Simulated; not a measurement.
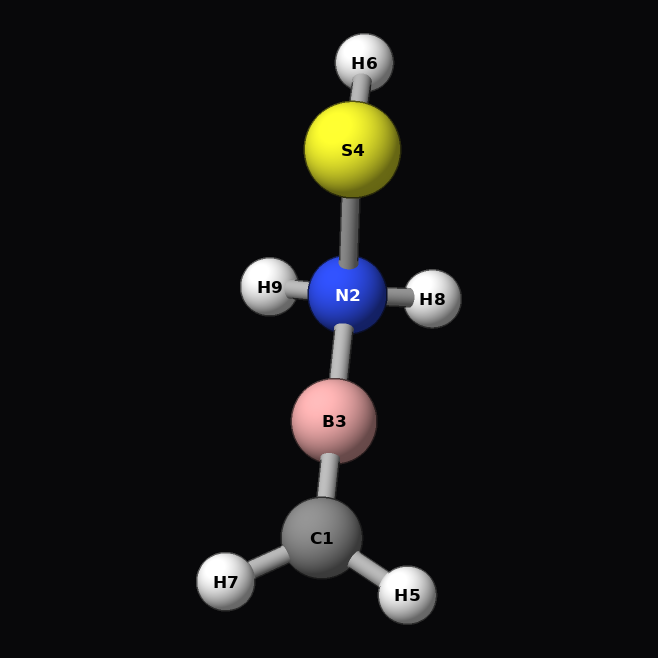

The questions are on Mulliken charges. Charge +1, singlet. The computed structure is the end point of a PBE0-D4/def2-TZVP optimisation. No frequency run is at hand to confirm it as a minimum. Level of theory: RKS PBE0-D4/def2-TZVP.

Q: Which atom carries the highest charge (most positive or least negative)?

A: H8, H9 (0.34 e).

Q: And the lowest?

A: N2 (−0.19 e).

List the Mulliken charges.

| atom | value (e) |
| --- | --- |
| C1 | −0.15 |
| N2 | −0.19 |
| B3 | −0.07 |
| S4 | 0.07 |
| H5 | 0.22 |
| H6 | 0.21 |
| H7 | 0.22 |
| H8 | 0.34 |
| H9 | 0.34 |

Mulliken values depend strongly on the basis set and can even reverse the polarity of a bond.

Cost: the PBE0-D4/def2-TZVP run behind this (9 atoms in its input) needed 33 s of wall time on 2 threads of Arm Neoverse V1. The host was shared, so the time is rough. The program was a development build.
